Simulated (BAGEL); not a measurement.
**CH4N (methyl amino radical) at UHF/STO-3G (density fitting with qzvpp-jkfit)**

What is the vertical doublet–quartet gap of CH4N (methyl amino radical) at UHF/STO-3G (density fitting with qzvpp-jkfit)? 

The results are computed with BAGEL 1.2.2.

21 further runs of the same task are left out: 21 set aside as unsound or not needed.

### 1 The system as given

CH4N has 6 atoms, charge 0, and is taken as a doublet. SMILES: `C[NH]`. The shape is that of a PBE0-D4/def2-TZVP optimisation.

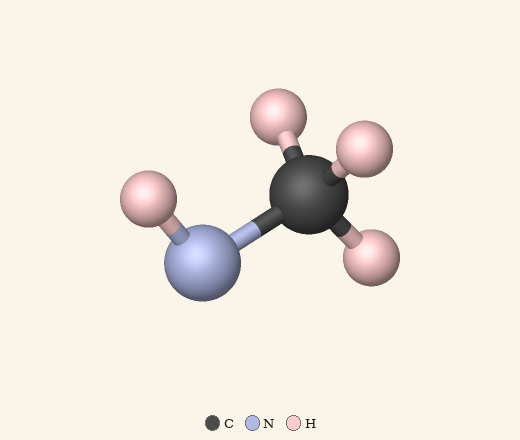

The structure, seen from a chosen angle (carbon dark grey, nitrogen light blue, hydrogen pink).

### 2 The energy at UHF/STO-3G (density fitting with qzvpp-jkfit)

Input file hf.json:

```json
{ "bagel" : [

{
  "title" : "molecule",
  "basis" : "sto-3g",
  "df_basis" : "qzvpp-jkfit",
  "angstrom" : true,
  "geometry" : [
    { "atom" : "C", "xyz" : [      -0.068100,      -0.273300,      -0.237300 ] },
    { "atom" : "N", "xyz" : [      -0.284200,       0.423100,       0.992400 ] },
    { "atom" : "H", "xyz" : [      -0.267300,       0.373500,      -1.106000 ] },
    { "atom" : "H", "xyz" : [      -0.712900,      -1.151300,      -0.303700 ] },
    { "atom" : "H", "xyz" : [       0.978900,      -0.597100,      -0.342200 ] },
    { "atom" : "H", "xyz" : [       0.353600,       1.225100,       0.996700 ] }
  ]
},

{ "title" : "uhf", "charge" : 0, "nopen" : 1 },

{ "title" : "print", "file" : "orbitals.molden", "orbitals" : true }

]}
```

Command:

```bash
BAGEL_NUM_THREADS=1 BAGEL hf.json > hf.out
```

Output:

```text
* using 1 threads per process

  ===============================================================
  ===============================================================

  *** Geometry ***

  { "atom" : "C", "xyz" : [     -0.128690,     -0.516462,     -0.448432 ] },
  { "atom" : "N", "xyz" : [     -0.537060,      0.799543,      1.875364 ] },
  { "atom" : "H", "xyz" : [     -0.505124,      0.705813,     -2.090037 ] },
  { "atom" : "H", "xyz" : [     -1.347186,     -2.175642,     -0.573910 ] },
  { "atom" : "H", "xyz" : [      1.849853,     -1.128355,     -0.646664 ] },
  { "atom" : "H", "xyz" : [      0.668207,      2.315103,      1.883490 ] },

  Number of auxiliary basis functions:      224

  Since a DF basis is specified, we compute 2- and 3-index integrals:
    o Being stored without compression. Storage requirement is 0.000 GB

  Number of basis functions:       14
  Number of electrons      :       17

    * METHOD: MOLECULE                             0.04

  *** Open-shell HF ***

  === Nuclear Repulsion ===
    36.2693615840

      * DIIS with orbital gradients will be used.

  === UHF iteration (sto-3g) ===
      0        -93.37749168          0.04535645           0.00
      1        -93.41638364          0.01217222           0.00
      2        -93.42037156          0.00373985           0.00
      3        -93.42092831          0.00123696           0.00
      4        -93.42106474          0.00011976           0.00
      5        -93.42108609          0.00002492           0.00
      6        -93.42109351          0.00000756           0.00
      7        -93.42109657          0.00000249           0.00
      8        -93.42109697          0.00000118           0.00
      9        -93.42109702          0.00000080           0.00
     10        -93.42109703          0.00000025           0.00
     11        -93.42109703          0.00000013           0.00
     12        -93.42109703          0.00000010           0.00
     13        -93.42109703          0.00000006           0.00
     14        -93.42109703          0.00000001           0.00
     15        -93.42109703          0.00000001           0.00
    * SCF iteration converged.

    * S^2 (UHF) is 0.7584

    * Permanent dipole moment:
           (   -0.445836,    -0.150460,     0.520169) a.u.

    * METHOD: UHF                                  0.06

    * METHOD: PRINT                                0.00

  ===============================================================
```

Wall time 0.29 s (1 thread of Arm Neoverse V2, shared host).

### 3 The quartet, same level

Input file input.json:

```json
{ "bagel": [

{
  "title": "molecule",
  "basis": "sto-3g",
  "df_basis": "qzvpp-jkfit",
  "angstrom": true,
  "geometry": [
    { "atom": "C", "xyz": [      -0.068100,      -0.273300,      -0.237300 ] },
    { "atom": "N", "xyz": [      -0.284200,       0.423100,       0.992400 ] },
    { "atom": "H", "xyz": [      -0.267300,       0.373500,      -1.106000 ] },
    { "atom": "H", "xyz": [      -0.712900,      -1.151300,      -0.303700 ] },
    { "atom": "H", "xyz": [       0.978900,      -0.597100,      -0.342200 ] },
    { "atom": "H", "xyz": [       0.353600,       1.225100,       0.996700 ] }
  ]
},

{ "title": "uhf", "nopen": 3 },

{ "title": "print", "file": "orbitals.molden", "orbitals": true }

]}
```

Command:

```bash
BAGEL_NUM_THREADS=1 BAGEL input.json > input.out
```

Output:

```text
* using 1 threads per process

  ===============================================================
  ===============================================================

  *** Geometry ***

  { "atom" : "C", "xyz" : [     -0.128690,     -0.516462,     -0.448432 ] },
  { "atom" : "N", "xyz" : [     -0.537060,      0.799543,      1.875364 ] },
  { "atom" : "H", "xyz" : [     -0.505124,      0.705813,     -2.090037 ] },
  { "atom" : "H", "xyz" : [     -1.347186,     -2.175642,     -0.573910 ] },
  { "atom" : "H", "xyz" : [      1.849853,     -1.128355,     -0.646664 ] },
  { "atom" : "H", "xyz" : [      0.668207,      2.315103,      1.883490 ] },

  Number of auxiliary basis functions:      224

  Since a DF basis is specified, we compute 2- and 3-index integrals:
    o Being stored without compression. Storage requirement is 0.000 GB

  Number of basis functions:       14
  Number of electrons      :       17

    * METHOD: MOLECULE                             0.03

  *** Open-shell HF ***

  === Nuclear Repulsion ===
    36.2693615840

      * DIIS with orbital gradients will be used.

  === UHF iteration (sto-3g) ===
      0        -92.87048132          0.04665893           0.00
      1        -92.93618852          0.01827018           0.00
      2        -92.95840316          0.01118812           0.00
      3        -92.96540455          0.00588056           0.00
      4        -92.96978687          0.00240464           0.00
      5        -92.97046677          0.00155477           0.00
      6        -92.97083499          0.00054823           0.00
      7        -92.97090179          0.00023510           0.00
      8        -92.97092201          0.00013087           0.00
      9        -92.97093493          0.00007749           0.00
     10        -92.97094088          0.00002584           0.00
     11        -92.97094164          0.00000644           0.00
     12        -92.97094169          0.00000248           0.00
     13        -92.97094170          0.00000169           0.00
     14        -92.97094170          0.00000108           0.00
     15        -92.97094170          0.00000020           0.00
     16        -92.97094170          0.00000009           0.00
     17        -92.97094170          0.00000005           0.00
     18        -92.97094170          0.00000002           0.00
     19        -92.97094170          0.00000001           0.00
     20        -92.97094170          0.00000001           0.00
    * SCF iteration converged.

    * S^2 (UHF) is 3.7623

    * Permanent dipole moment:
           (    0.323997,     0.752752,     0.442788) a.u.

    * METHOD: UHF                                  0.07

    * METHOD: PRINT                                0.00

  ===============================================================
```

Run time: 0.26 s. Hardware: 1 thread of Arm Neoverse V2, shared host.

### 4 What came out

Level: UHF/STO-3G (density fitting with qzvpp-jkfit).

```
                                        quantity         value
                           doublet: total energy  -93.42110 Eh
                          doublet: dipole moment        1.78 D
                                   doublet: ⟨S²⟩         0.758
                           quartet: total energy  -92.97094 Eh
                          quartet: dipole moment        2.37 D
                                   quartet: ⟨S²⟩         3.762
vertical energy of the quartet above the doublet     12.249 eV
```

What this shows: At this shape the quartet lies 12.25 eV (1182 kJ/mol) above the doublet. In a minimal basis such a difference can be off by several eV, whatever the method.
